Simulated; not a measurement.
# Ga interstitial in GaAs: how the atoms around it move

A Ga interstitial in GaAs, a crystal with space group F4̄3m: charge state +1, in a supercell of 55 atoms. The atoms were relaxed with r²SCAN.

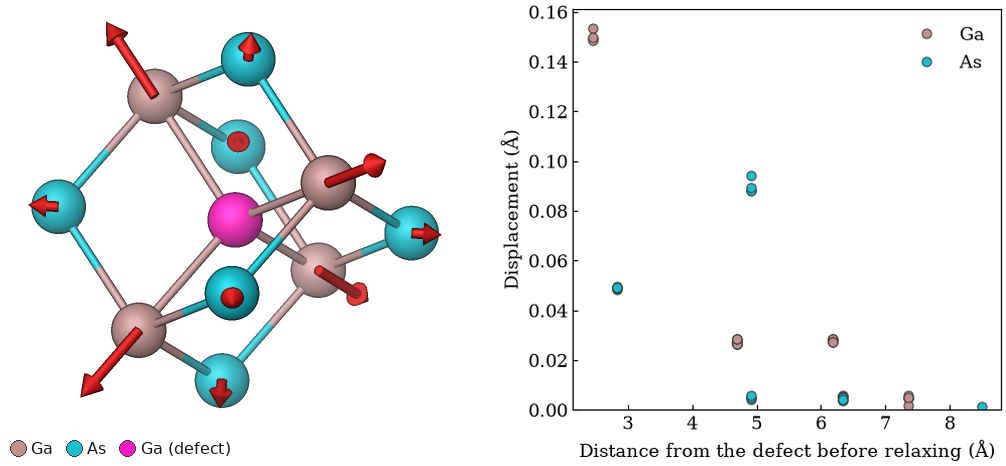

Left: the surroundings of the defect before relaxing, with arrows 10 times as long as the displacements. Right: how far each other atom moves.

The nearest neighbours of the Ga atom are four Ga. Their distance from it grows from 2.45 to 2.60 Å on average. The largest displacement of another atom is 0.15 Å; beyond 6.0 Å, half the shortest distance between a defect and its periodic image, no atom moves by more than 0.03 Å.

Cost of the run (relaxation of atoms, r2SCAN, Ga28As27, 55 atoms, charge +1, k-mesh 2×2×2, cutoff 500 eV): 12 s of wall time on 1 × NVIDIA GB200 (shared by up to 2 runs) with 32 threads of Arm Neoverse V2, shared host.
